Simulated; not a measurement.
**Single-point calculation, with input and output: C$_{6}$H$_{2}$MoO$_{6}$**

System: C$_{6}$H$_{2}$MoO$_{6}$ (Mo(C(OH)H)(CO)5).
Method: RKS PBE-QIDH/def2-TZVPPP.

The geometry comes from this level: r2SCAN-D4/def2-SVP.

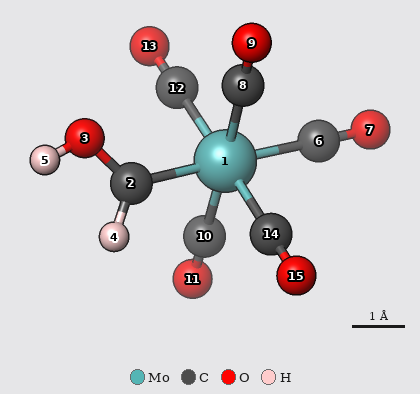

Fig. 1: The input geometry (ball-and-stick view, seen at a tilt; atoms are numbered from 1 in the order of the input). Sticks mark near contacts. Bond lengths as drawn: C–H 1.11 Å, C–Mo 2.05 to 2.09 Å, C–O 1.15 to 1.32 Å and H–O 0.97 Å.

**Input file**
```yaml
crystal:
  periodic: [false, false, false]
  atoms:
    - {symbol: Mo, position_ang: [-0.043101, -0.048878, -0.435235]}
    - {symbol: C, position_ang: [-0.046420, -0.045191, 1.657166]}
    - {symbol: O, position_ang: [0.673361, 0.742436, 2.438091]}
    - {symbol: H, position_ang: [-0.677970, -0.729167, 2.269417]}
    - {symbol: H, position_ang: [0.514425, 0.572418, 3.382925]}
    - {symbol: C, position_ang: [-0.068477, -0.083522, -2.506685]}
    - {symbol: O, position_ang: [-0.077561, -0.097382, -3.656933]}
    - {symbol: C, position_ang: [2.010018, -0.008264, -0.420854]}
    - {symbol: O, position_ang: [3.159026, 0.028555, -0.393717]}
    - {symbol: C, position_ang: [-2.093683, -0.062960, -0.396912]}
    - {symbol: O, position_ang: [-3.244496, -0.076802, -0.365054]}
    - {symbol: C, position_ang: [0.008746, 2.003010, -0.425257]}
    - {symbol: O, position_ang: [0.051050, 3.152070, -0.403459]}
    - {symbol: C, position_ang: [-0.071470, -2.097725, -0.388928]}
    - {symbol: O, position_ang: [-0.093457, -3.248576, -0.354555]}
basis:
  gaussian: {orbitals: def2-TZVPPP, final_grid: {core_spheres: 8, valence_spheres: 7, degree: 23}}
hamiltonian: {xc: {name: PBE-QIDH}}
scf: {omitted_lower_state_checks: [starts]}
output: {forces: true}
```

Launched with:
```bash
dft run in.yaml --threads 4 --pin off --events-out ev --progress --plain --max-ram 9574MiB
```

**The program's output**
```
Error: [file] can't be read: No such file or directory (os error 2)
```

**What the run reported**

- outcome: refused by the program
- hardware: 4 threads of Intel Xeon @ 2.50GHz, 180 GiB of memory available, shared host

**Diagnosis**

The input was spoiled on purpose: basis. The program refused the input: “[file] can't be read: No such file or directory (os error 2)”

The run behind this (15 atoms in its input) lasted 0.05 s of wall time on 4 threads of Intel Xeon at 2.5 GHz. The machine was shared, and the program was a development build.
